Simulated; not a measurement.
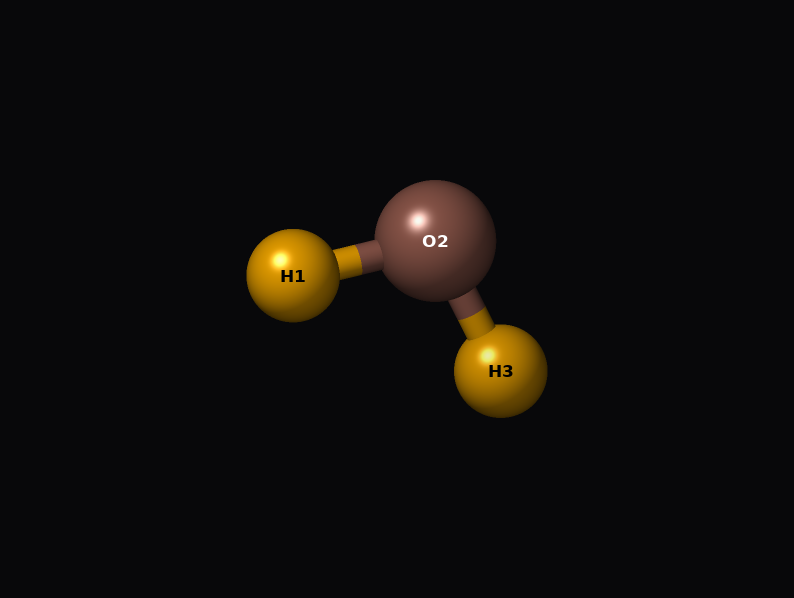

The atoms are numbered. The geometry was computed by an optimisation with PBE0-D4/def2-TZVP.

Give these bond angles: H1–O2–H3.

```tsv
angle	degrees
H1–O2–H3	105.1
```

A run of the PBE0-D4/def2-TZVP relaxation behind this (3 atoms in its input) took 0.75 s of wall time on 8 threads of Arm Neoverse N1. The host was shared, so the time is rough. The program was a development build.
